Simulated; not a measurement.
# antimonene bilayer: electron bands in an electric field

Antimonene bilayer, a = 4.066 Å in the plane. Calculated with the PBE functional (a plane-wave cutoff of 420 eV and 12 × 12 × 1 k-points). The field stands at right angles to the layer. Each panel has its zero at its own valence-band top.

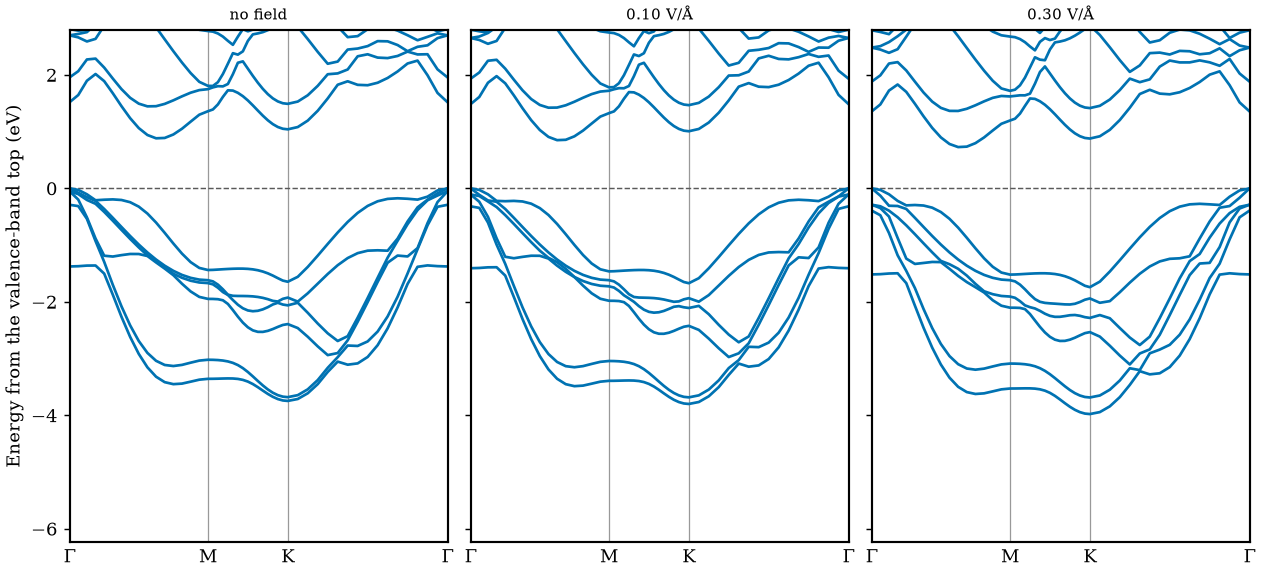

| field | gap on the path (eV) | smallest vertical gap (eV) | valence top | conduction bottom |
| --- | --- | --- | --- | --- |
| no field | 0.88 | 1.38 | Γ | between M and Γ (about 38 % of the way from M) |
| 0.10 V/Å | 0.85 | 1.38 | Γ | between M and Γ (about 38 % of the way from M) |
| 0.30 V/Å | 0.73 | 1.32 | Γ | between M and Γ (about 38 % of the way from M) |

The gap on this path is largest with no field, 0.88 eV, and smallest with 0.30 V/Å, 0.73 eV. Spin–orbit coupling is left out.

Wall times of the underlying runs (PBE-D3(BJ), Sb, 4 atoms, k-mesh 12×12×1, cutoff 420 eV), all on 2 threads of Arm Neoverse N1, shared host:

| run | runs | wall time |
| --- | --- | --- |
| SCF, bands and DOS | 1 | 47 s |
| SCF and bands | 2 | 47 to 49 s each |
